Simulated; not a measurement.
**Si2MoN4 (MoSi2N4-type monolayer): band gap by G0W0 on PBEsol**

Wanted: the gap of Si2MoN4 (MoSi2N4-type monolayer) with a many-body correction, and the time that it takes.

Calculated with an electronic-structure code; PBEsol, then G0W0 on it, plane waves, PAW.

**1. The starting structure**

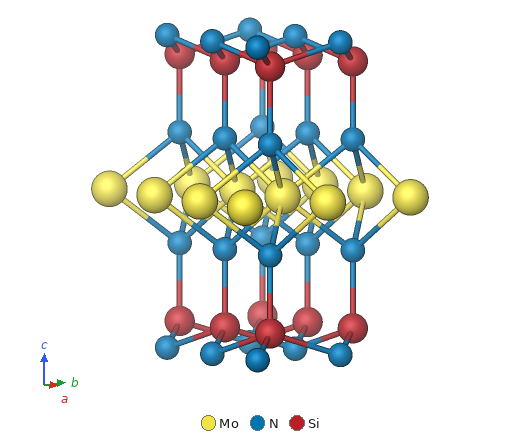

The cell as given, from the side, with the c axis up (molybdenum yellow, nitrogen blue, silicon red). 3×2×1 cells are drawn. Bonds to atoms that aren't drawn are left out. Some periodic images of atoms are drawn too.

The cell holds 7 atoms: 1 Mo, 4 N and 2 Si. Its edges and angles: a = 2.890 Å, b = 2.890 Å, c = 37.100 Å, α = 90.0°, β = 90.0°, γ = 120.0°. Vacuum lies along c.

The structure was relaxed with PBEsol. The runs that relaxed it are not among those shown. The default PAW set here is soft_2. Its files were made with PBE. The Coulomb interaction is cut off across the vacuum.

**2. Bands along the symmetry lines**

Levels along a band path and on the mesh show where this functional puts the band edges.

This step: DFT, PBEsol, plane waves, PAW.

File input.yaml:

```yaml
crystal:
  lattice:
    - [2.8898995582, 0.0, 0.0]
    - [-1.4449497791, 2.5027264318, 0.0]
    - [0.0, 0.0, 37.1]
  atoms:
    - { symbol: Mo, position: [0.0, 0.0, 0.5] }
    - { symbol: "N", position: [0.3333333333, 0.6666666667, 0.5332982287] }
    - { symbol: "N", position: [0.3333333333, 0.6666666667, 0.4667017713] }
    - { symbol: Si, position: [0.3333333333, 0.6666666667, 0.5802011075] }
    - { symbol: Si, position: [0.3333333333, 0.6666666667, 0.4197988925] }
    - { symbol: "N", position: [0.6666666667, 0.3333333333, 0.5939103712] }
    - { symbol: "N", position: [0.6666666667, 0.3333333333, 0.4060896288] }
  periodic: [true, true, false]
kpoints:
  mp_grid: { grid: [9, 9, 1] }
  band_path:
    path:
      - [0, 0, 0]
      - [0.5, 0, 0]
      - [0.3333333333333, 0.3333333333333, 0]
      - [0, 0, 0]
    npoints: 10
hamiltonian:
  xc: pbesol
scf:
  occupations: { method: fermi_dirac, width: 0.02 }
  n_extra_bands: 6
output:
  eigenvalues: true
  write_density: true
  write_potential: true
  elf: true
  volumetric_format: npy
```

The run is started by

```console
> dft run input.yaml --threads 3 --pin off --max-ram 92160MiB --backend cuda --events-out ev --progress --plain --runs-dir out --devices 1 --max-vram 13GiB
```

Numbers of over 12 decimals in the logs are rounded to 6 here.

Output:

```text
scf.n_extra_bands = 6 over 21 filled bands (N_el = 42.0): the run solves 27 bands
GPUs: using 1 of 1 available (devices: 1).
Engine: dft, x86_64-unknown-linux-gnu
Pseudopotentials: kind: paw
Pseudopotential: Mo, paw, valence charge 14, recommended cutoff 420 eV (normal), Mo.paw
Pseudopotential: N, paw, valence charge 5, recommended cutoff 420 eV (normal), N.paw
Pseudopotential: Si, paw, valence charge 4, recommended cutoff 420 eV (normal), Si.paw
Functional definition: PBEsol
  exchange = pbesol_x
  correlation = pbesol_c
device memory: the entry about to start is reckoned to put 2.0 GiB on a device that reports 38.4 GiB free (of which the cap on the GPU budget leaves the run 13.0 GiB)
GPU FFT provider: cuFFT
GPU libraries: cuBLAS 13.8.2, cuFFT 12.4.0, cuSOLVER 12.3.4
Crystal: 7 atoms, lattice volume = 268.330 Å³
Basis set: ecut = 420 eV, 5259 PW (Γ)
Bands: 27, of which v1, the nominal top of the filled ones, is band 21 counted from 1 (20 counted from 0)
Symmetry: 12 space group operations
Space group: P-6m2 (ITA 187), of the structure as read, at distance tolerance 6.4e-5 Å
k-points: 12 of 81 (time reversal used)
Non-local potential: Mo, projectors of the file, l = 0: 3, l = 1: 2, l = 2: 2, l = 3: 1
Non-local potential: N, projectors of the file, l = 0: 2, l = 1: 2, l = 2: 1
Non-local potential: Si, projectors of the file, l = 0: 2, l = 1: 2, l = 2: 2
PAW form: soft (Blöchl's): semilocal exchange-correlation on the pseudo side does not see the compensation charge
PAW frozen core: Mo, regenerated for the run's functional, and the local potential with it (the file was generated under x = pbe(κ = 0.804, μ = 0.219515), c = pbe(β = 0.066725))
PAW frozen core: N, regenerated for the run's functional, and the local potential with it (the file was generated under x = pbe(κ = 0.804, μ = 0.219515), c = pbe(β = 0.066725))
PAW frozen core: Si, regenerated for the run's functional, and the local potential with it (the file was generated under x = pbe(κ = 0.804, μ = 0.219515), c = pbe(β = 0.066725))
PAW one-centre angular grid: Mo, 590 points (default); XC on 64 Gauss nodes
PAW one-centre angular grid: N, 110 points (default); XC on 64 Gauss nodes
PAW one-centre angular grid: Si, 110 points (default); XC on 64 Gauss nodes
Initial density: superposition of atomic densities (neutral atoms: chi_scale 0, normalization atom), corrected by the library's trained network
Initial wavefunctions: pseudopotential atomic-orbital guess
GPU buffer pool allocated for 100000 grid points (all kernels)
GPU transforms: local potential and band sums: pruned to the plane-wave sphere, on 20×20×250
Functional: x = pbesol(κ = 0.804, μ = 0.123457), c = pbesol(β = 0.046)
SCF iter   1: F=—  HF=-7661.919650 eV  |F-HF|=—  |Δ(HF+E_count)|=         —  Δρ=6.80e-3  dr2=1.10e-1  ethr=1.77e-3  ⟨swp⟩=15.6  Hψ=2990  notcnv=0
preconditioner: auto → Resta (q_TF=auto, 2.003 Å⁻¹)  ε∞=2.3  [insulator: Δε(μ)=1.755 eV  Ē_g=11.446 eV  σ=0.020 eV  W_gap=1.00  n_scr=22 (ndim 8)  ℏωp=13.2 eV  f_vac=0.722  D(μ)=0.00/eV (n_scr^D=0)  ε∞_Penn≈2.3  vacuum switching on, ρ_ref=9.5e-3 e/Å³]
SCF iter   2: F=—  HF=-7661.894968 eV  |F-HF|=—  |Δ(HF+E_count)|=   2.47e-2  Δρ=2.34e-3  dr2=1.37e-2  ethr=2.61e-4  ⟨swp⟩=3.4  Hψ=870  notcnv=0  defer=24
SCF iter   3: F=—  HF=-7661.895627 eV  |F-HF|=—  |Δ(HF+E_count)|=   6.59e-4  Δρ=1.43e-3  dr2=5.68e-3  ethr=3.27e-5  ⟨swp⟩=3.2  Hψ=790  notcnv=0  defer=24
SCF iter   4: F=—  HF=-7661.895546 eV  |F-HF|=—  |Δ(HF+E_count)|=   8.05e-5  Δρ=6.47e-4  dr2=6.49e-4  ethr=1.35e-5  ⟨swp⟩=2.6  Hψ=537  notcnv=0  defer=24
SCF iter   5: F=—  HF=-7661.896086 eV  |F-HF|=—  |Δ(HF+E_count)|=   5.39e-4  Δρ=1.99e-4  dr2=1.35e-4  ethr=1.55e-6  ⟨swp⟩=3.4  Hψ=733  notcnv=0  defer=24
SCF iter   6: F=—  HF=-7661.896076 eV  |F-HF|=—  |Δ(HF+E_count)|=   9.79e-6  Δρ=5.62e-5  dr2=1.03e-5  ethr=3.21e-7  ⟨swp⟩=3.1  Hψ=644  notcnv=0  defer=24
SCF iter   7: F=—  HF=-7661.895916 eV  |F-HF|=—  |Δ(HF+E_count)|=   1.60e-4  Δρ=1.81e-5  dr2=1.20e-6  ethr=2.45e-8  ⟨swp⟩=3.2  Hψ=729  notcnv=0  defer=24
SCF iter   8: F=-7661.895917 eV  HF=-7661.895917 eV  |F-HF|=1.75e-8  |Δ(HF+E_count)|=   8.87e-7  Δρ=5.06e-6  dr2=7.49e-8  ethr=2.38e-10  ⟨swp⟩=15.0  Hψ=1925  notcnv=0
SCF 1 converged in 8 iterations: F = -7661.895917 eV  dr2 = 7.49e-8
  greatest PAW one-centre occupation: 0.999 electrons in one spin orbital (limit 2), on the Mo atom at site 0 (counted from 0), in its partial waves of l = 0
device memory: the entry about to start is reckoned to put 2.3 GiB on a device that reports 39.7 GiB free (of which the cap on the GPU budget leaves the run 13.0 GiB)
NSCF: frozen V_eff on 31 k-points, pencils in batches of 32, up to order 120
WARN: The output density's exchange-correlation potential varies sharply where the density is thin. Do not read a vacuum level from v_tot or v_xc, or from such a field of the output density. On a cell that repeats whose density bears no net charge and no dipole along the vacuum's axis use v_es (v_loc + v_h of the components); under efield.dipole_correction with no amplitude use v_es + v_field, which holds any externa [...]
SCF converged after 8 iterations
Free energy (F): -7661.895917 eV
Harris-Foulkes:  -7661.895917 eV  (|F-HF|=1.75e-8)
Internal energy: -7661.895917 eV  (E = F + TS)
E sigma→0 (E₀):  -7661.895917 eV
Fermi energy:    -4.526948 eV
--- Per-component energies (eV) ---
  E_band       = -816.698212
  E_kinetic    = 1063.997816
  E_local      = -149067.112752  (includes V_loc(G=0)·N_el)
  E_nonlocal   = 374.318076
  E_hartree    = 73836.447060
  E_xc         = -535.408457
  E_vxc        = -633.553283  (∫ρ·V_xc dr)
  E_paw        = -4632.233245  (= ΣΔE_a)
  E_vpaw       = -227.245599  (= ΣTr[D̂ρ^β])
  E_aug_tail   = 0.000480  (compensation charges beyond the density's cutoff)
  E_ewald      = 71297.710290
  E_core_change = 0.384816  (= ΣΔE_core)
  E_smearing   = -0.000000  (= −TS)
  E_closure    = -0.000000  (closes the sum)
  Σ components = -7661.895917   (vs F -7661.895917, Δ=0.00e0)
--- Band table (eV; the first three rows and the last of 12) ---
  k-point 0: bands = [... 17 lower, -8.0332, -8.0332, -7.7588, -5.3841, -2.5572, -2.5572, -2.2696, -2.2696, ... 2 higher]
  k-point 1: bands = [... 17 lower, -8.2899, -8.2674, -7.5583, -5.6478, -2.7357, -2.6017, -2.3482, -1.9393, ... 2 higher]
  k-point 2: bands = [... 17 lower, -8.6903, -8.6165, -7.6874, -6.3897, -2.6622, -2.6462, -2.0682, -1.2382, ... 2 higher]
  k-point 11: bands = [... 17 lower, -8.4712, -8.0374, -7.6668, -5.7557, -3.6559, -1.2555, -0.3892, -0.3225, ... 2 higher]
```

It took 11 s on 1 × NVIDIA H100 80GB HBM3 (shared by 6 runs) with 3 threads of AMD EPYC 7R13 (Zen 3), shared host; peak memory 0.96 GiB.

Reading the cycles: dr2 is the Hartree energy of the density residual (eV), the measure of convergence; HF is the Harris–Foulkes estimate of the energy, which meets the free energy F at convergence.

Numbers from this step:

```
filled bands                    : 21
gap                             : 1.728 eV
valence top at                  : Γ
conduction bottom at            : K
least direct gap                : 2.100 eV
cell height                     : 37.1 Å
thickness between outer atoms   : 6.968 Å
ionisation potential (top face) : 5.384 eV
electron affinity (top face)    : 3.656 eV
```

Over mesh and path the gap is 1.728 eV, from k = Γ to k = (0.333, 0.333, 0.000). The least direct gap found is 2.100 eV, at k = (0.333, 0.333, 0.000). The program's warnings for this run: xc potential rough in thin density.

Electronic bands along the path, in eV, zero at the top of the highest nominally filled band:

```tsv
point	band 18	band 19	band 20	band 21	band 22	band 23	band 24	band 25
Γ	-2.65	-2.65	-2.37	0.00	2.83	2.83	3.11	3.11
M	-2.80	-2.03	-1.97	-1.07	2.30	2.80	3.15	3.50
K	-3.09	-2.65	-2.28	-0.37	1.73	4.13	4.99	5.06
Γ	-2.65	-2.65	-2.37	0.00	2.83	2.83	3.11	3.11
```

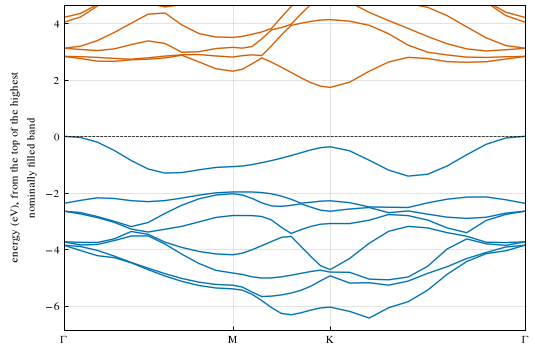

Electronic bands along the path; lines of filled and empty bands in two colours.

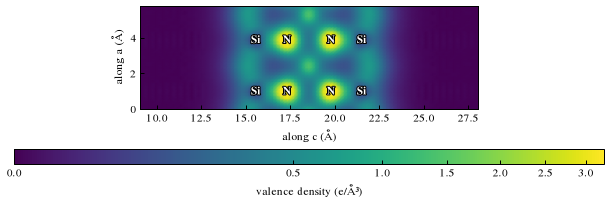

Valence density in the ca plane at fractional y = 0.667, with atoms of N and Si within 0.2 Å of it. It is the smooth field of the valence electrons, not physical close to the nuclei. The colour scale is stretched toward low values. The far vacuum is left out of the map.

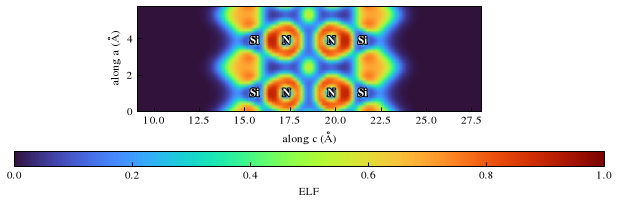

ELF in the ca plane at fractional y = 0.667, with atoms of N and Si within 0.2 Å of it. It is the smooth field of the valence electrons, not physical close to the nuclei. The far vacuum is left out of the map.

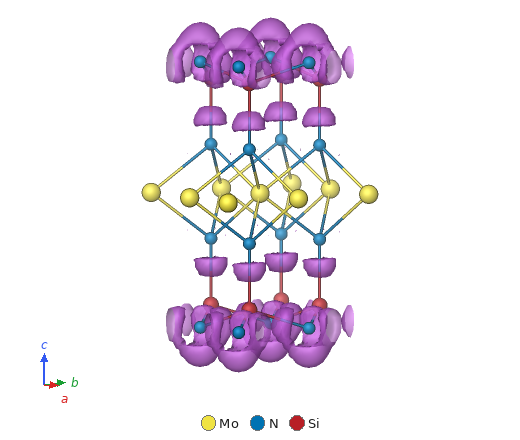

Surface of ELF = 0.83. 2×2×1 cells are drawn. Bonds to atoms that aren't drawn are left out.

**3. One-shot GW**

G0W0 replaces the xc potential by a self-energy built once from the orbitals of the start. Levels are corrected in the window of bands that the input names, at points of the mesh.

This step: G0W0 on PBEsol, plane waves, PAW.

input.yaml, the sections that differ from step 2:

```yaml
kpoints:
  mp_grid: { grid: [9, 9, 1] }
scf:
  occupations: { method: fixed }
  convergence: { dr2_threshold: 1.0e-10 }
gw:
  n_empty_bands: 702
  ecut_chi: 110.0
  qp_bands: [v2, c2]
  qp_kpoints: band_edges
  screening: { model: contour_deformation }
# crystal, hamiltonian: as in step 2
# output: removed
```

Output:

```text
GPUs: using 1 of 1 available (devices: 1).
[...]
GPU FFT provider: cuFFT
GPU libraries: cuBLAS 13.8.2, cuFFT 12.4.0, cuSOLVER 12.3.4
Crystal: 7 atoms, lattice volume = 268.330 Å³
Basis set: ecut = 420 eV, 5259 PW (Γ)
Bands: 28, of which v1, the nominal top of the filled ones, is band 21 counted from 1 (20 counted from 0)
Symmetry: 12 space group operations
[...]
k-points: 12 of 81 (time reversal used)
[...]
GPU buffer pool allocated for 100000 grid points (all kernels)
[...]
SCF iter   1: F=—  HF=-7661.918892 eV  |F-HF|=—  |Δ(HF+E_count)|=         —  Δρ=6.74e-3  dr2=1.08e-1  ethr=1.77e-3  ⟨swp⟩=8.0  Hψ=2291  notcnv=0  defer=59
[...]
SCF iter  12: F=-7661.895917 eV  HF=-7661.895917 eV  |F-HF|=7.28e-11  |Δ(HF+E_count)|=  5.82e-11  Δρ=6.81e-8  dr2=1.37e-11  ethr=1.00e-12  ⟨swp⟩=22.1  Hψ=2092  notcnv=0
SCF 1 converged in 12 iterations: F = -7661.895917 eV  dr2 = 1.37e-11
[...]
NSCF: frozen V_eff on 12 k-points, pencils in batches of 32, up to order 112
the band table was solved once the SCF had ended and its energy, with any forces and stress, was formed, with the checks that follow a solve (2454 applications of the Hamiltonian). They found nothing against the state; the energy, forces and stress were not computed again (output.eigenvalues in the input reference)
[...]
NSCF: frozen V_eff on 12 k-points
G₀W₀ screening: q 1/12
[... further progress lines ...]
[...]
SCF converged after 12 iterations
Free energy (F): -7661.895917 eV
[...]
Internal energy: -7661.895917 eV  (E = F + TS)
E sigma→0 (E₀):  -7661.895917 eV
Fermi energy:    -5.384465 eV
[...]
--- Band table (eV; the first three rows and the last of 12) ---
  k-point 0: bands = [... 17 lower, -8.0336, -8.0336, -7.7592, -5.3845, -2.5576, -2.5576, -2.2700, -2.2700, ... 3 higher]
  k-point 1: bands = [... 17 lower, -8.2902, -8.2678, -7.5587, -5.6481, -2.7361, -2.6021, -2.3486, -1.9397, ... 3 higher]
  k-point 2: bands = [... 17 lower, -8.6907, -8.6169, -7.6879, -6.3901, -2.6625, -2.6465, -2.0685, -1.2386, ... 3 higher]
  k-point 11: bands = [... 17 lower, -8.4716, -8.0378, -7.6672, -5.7561, -3.6563, -1.2558, -0.3895, -0.3228, ... 3 higher]
  ° read free of the cell's end (the report's vacuum.weakly_bound_levels)
--- G₀W₀: contour deformation, 7 samples at zero and on the imaginary axis and 2 off it, 81 q-points, 702 empty bands' worth ---
  eigenvalues of the whole cell's RPA ε∞ on this k-mesh (on a slab, of 1 + 4πα/V) = 1.2054, 3.0864, 3.0864; static W/v taken at q = 0 is 0.506264
  gw.qp_kpoints: band_edges: 9 of 12 stored k-points solved, in 1 pass; an edge of the gap read off the rows below is read off those points alone
    valence top: of the k-points left out ik 7 came nearest to being solved in a further pass, in band 21 (counted from 1, as in the quasiparticle table): it holds the edge there only if its correction is more favourable than any solved in that band by at least 1.141 eV; those differ by 0.182 eV
    conduction bottom: of the k-points left out ik 9 came nearest to being solved in a further pass, in band 22 (counted from 1, as in the quasiparticle table): it holds the edge there only if its correction is more favourable than any solved in that band by at least 0.975 eV; those differ by 0.087 eV
    ik  band        ε_KS         Σx   Σc(E_QP)       V_xc       Z   E_QP_lin       E_QP  E_QP is
     0    20     -7.7592   -21.1349     3.2068   -17.2714  0.7551    -8.4250    -8.4158  root
     0    21     -5.3845   -20.9102     0.9082   -19.9155  0.7551    -5.4710    -5.4708  root
     0    22     -2.5576   -15.1575    -4.1587   -20.1780  0.7463    -1.6796    -1.6958  root
     0    23     -2.5576   -15.1575    -4.1587   -20.1780  0.7463    -1.6796    -1.6958  root
     1    20     -7.5587   -21.6048     3.1445   -17.9038  0.7543    -8.1213    -8.1151  root
     1    21     -5.6481   -20.9982     1.1028   -19.7902  0.7528    -5.7535    -5.7533  root
     1    22     -2.7361   -14.4333    -4.0932   -19.3726  0.7557    -1.8753    -1.8901  root
     1    23     -2.6021   -15.2737    -4.1829   -20.3219  0.7468    -1.7205    -1.7368  root
     2    20     -7.6879   -21.3843     3.1948   -17.5830  0.7530    -8.3023    -8.2943  root
     2    21     -6.3901   -20.5803     1.3249   -19.1293  0.7475    -6.5166    -6.5163  root
     2    22     -2.6625   -15.5961    -4.3171   -20.7970  0.7475    -1.7619    -1.7788  root
     2    23     -2.6465   -14.7195    -4.1430   -19.7097  0.7537    -1.7836    -1.7993  root
     3    20     -7.6046   -21.2444     3.2144   -17.3449  0.7531    -8.2998    -8.2896  root
     3    21     -6.6881   -20.2269     1.4554   -18.5837  0.7488    -6.8765    -6.8758  root
     3    22     -2.5524   -16.2477    -4.6457   -21.8199  0.7447    -1.6060    -1.6259  root
     3    23     -2.5149   -14.1809    -4.3670   -19.4266  0.7543    -1.6182    -1.6362  root
     4    20     -7.3938   -21.3645     3.2600   -17.3782  0.7539    -8.1310    -8.1200  root
     4    21     -6.4954   -20.0772     1.4078   -18.4425  0.7557    -6.7233    -6.7224  root
     4    22     -2.9733    -8.7151    -4.3331   -13.8971  0.7956    -2.1119    -2.1245  root
     4    23     -2.5353   -10.1447    -4.4395   -15.4915  0.7806    -1.6108    -1.6280  root
     5    20     -7.5563   -21.7738     3.1436   -18.1098  0.7531    -8.0820    -8.0767  root
     5    21     -6.1742   -20.8211     1.2954   -19.4051  0.7488    -6.2950    -6.2948  root
     5    22     -2.7646   -14.8622    -4.1262   -19.8361  0.7541    -1.9022    -1.9169  root
     5    23     -2.5632   -15.3576    -4.2600   -20.4869  0.7471    -1.6768    -1.6939  root
     8    20     -7.3875   -21.5169     3.2849   -17.5150  0.7532    -8.1149    -8.1045  root
     8    21     -6.2947   -20.6252     1.3381   -19.1181  0.7546    -6.4642    -6.4637  root
     8    22     -2.6604   -16.9426    -4.4691   -22.3246  0.7400    -1.7269    -1.7476  root
     8    23     -2.4178    -9.2696    -4.4959   -14.6379  0.7874    -1.5309    -1.5456  root
    10    20     -7.7315   -21.3901     3.3385   -17.3019  0.7503    -8.4937    -8.4813  root
    10    21     -6.1285   -20.8616     1.0992   -19.6656  0.7533    -6.2254    -6.2252  root
    10    22     -3.1347   -17.1684    -3.8883   -21.9242  0.7454    -2.2518    -2.2671  root
    10    23     -1.4414   -16.0769    -5.2867   -22.2815  0.7273    -0.4939    -0.5235  root
    11    20     -7.6672   -20.9708     3.0152   -17.2084  0.7530    -8.4265    -8.4144  root
    11    21     -5.7561   -20.7890     0.7318   -20.0124  0.7569    -5.8009    -5.8009  root
    11    22     -3.6563   -17.2374    -3.4619   -21.5390  0.7507    -2.8047    -2.8166  root
    11    23     -1.2558   -15.9516    -5.3571   -22.2124  0.7244    -0.3240    -0.3521  root
```

Elapsed: 2.6 min, on 1 × NVIDIA H100 80GB HBM3 (shared by 6 runs) with 3 threads; peak memory 3.1 GiB.

Numbers from this step:

```yaml
bands_summed: 723
plane_waves_in_the_screening_matrix: 765
q_points_in_the_mesh: 81
g0w0_gap_over_the_corrected_points: 2.654 eV
k_of_the_valence_top: 0, 0, 0
k_of_the_conduction_bottom: 0.3333, 0.3333, 0
starting_gap_on_the_mesh: 1.728 eV
z_at_the_valence_top: 0.7551
z_at_the_conduction_bottom: 0.7507
least_direct_g0w0_gap_over_the_corrected_points: 2.984 eV
```

Over 9 of 12 irreducible mesh points the G0W0 gap is 2.654 eV, from k = Γ to k = (0.333, 0.333, 0.000). The PBEsol gap of this run on the mesh is 1.728 eV. The two states that bound the G0W0 gap lie that far apart at the start, so the correction of the gap is 2.654 − 1.728 = +0.926 eV.

Labels follow the order of the start: v1 is the top filled band, c1 the lowest empty one; levels that stay degenerate share a row, the window can cut a multiplet, doubted levels are not marked in this list, bands outside the window were not corrected, and the list may be a part of the corrected levels. Levels before and after the correction, in eV, zero at the valence-band top of each column:

```tsv
	conduction bottom	valence top
Kohn-Sham	1.73	0.00
G0W0	2.65	0.00
```

```tsv
	level	occupation	energy (eV)
Kohn-Sham	Γ v2	2	-2.375
Kohn-Sham	Γ v1	2	0.000
Kohn-Sham	Γ c1-c2	0	2.827
Kohn-Sham	(0.333 0.333 0) v2	2	-2.283
Kohn-Sham	(0.333 0.333 0) v1	2	-0.372
Kohn-Sham	(0.333 0.333 0) c1	0	1.728
Kohn-Sham	(0.333 0.333 0) c2	0	4.129
G0W0	Γ v2	2	-2.945
G0W0	Γ v1	2	0.000
G0W0	Γ c1-c2	0	3.775
G0W0	(0.333 0.333 0) v2	2	-2.944
G0W0	(0.333 0.333 0) v1	2	-0.330
G0W0	(0.333 0.333 0) c1	0	2.654
G0W0	(0.333 0.333 0) c2	0	5.119
```

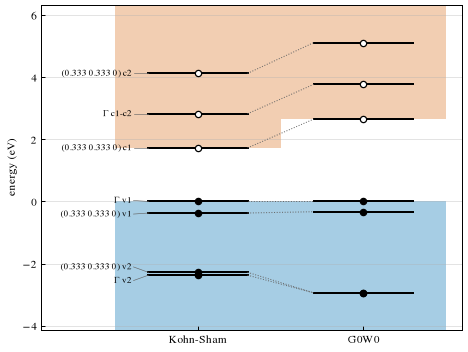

Levels before and after the correction. Shaded: valence and conduction bands. Filled marks are occupied levels, open marks empty ones.

The parts of the quasiparticle energy for the two states that bound the G0W0 gap, in eV on the run's own scale (QP = start + Σx + Σc − Vxc, with Σc at the quasiparticle energy):

```tsv
edge	k	band	start	Σx	Σc	Vxc	Z	QP
valence top	Γ	21	−5.385	−20.910	0.908	−19.916	0.755	−5.471
conduction bottom	(0.333, 0.333, 0.000)	22	−3.656	−17.237	−3.462	−21.539	0.751	−2.817
```

(Continued in part 2 of 2.)

[Paths, hosts, dates, memory and timing lines, banners, echoed tables and standing remarks are left out of the program output.]

[Logs are printed without paths, hosts, clocks, repeated set-up lines and the standing remarks that a program may print on its own settings, such as how far it seeks lower states.]

[Runs of the session that timed out or met a known fault of the program may be left out.]

[Cells called generated may have been cut or substituted from an entry of the Crystallography Open Database or the Materials Project.]

[Hosts, paths, dates, database ids (printed as entryN), source tags and the programs' standing remarks are cut or masked in the printed files.]
